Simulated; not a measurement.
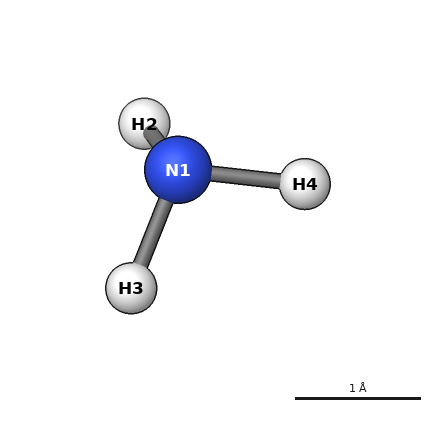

Simulated data, not a measurement (program: the program).

Numbered structure. Geometry: a fixed input geometry, not necessarily a minimum.

What are the angles H2–N1–H3?

```csv
angle,degrees
H2–N1–H3,105.3
```
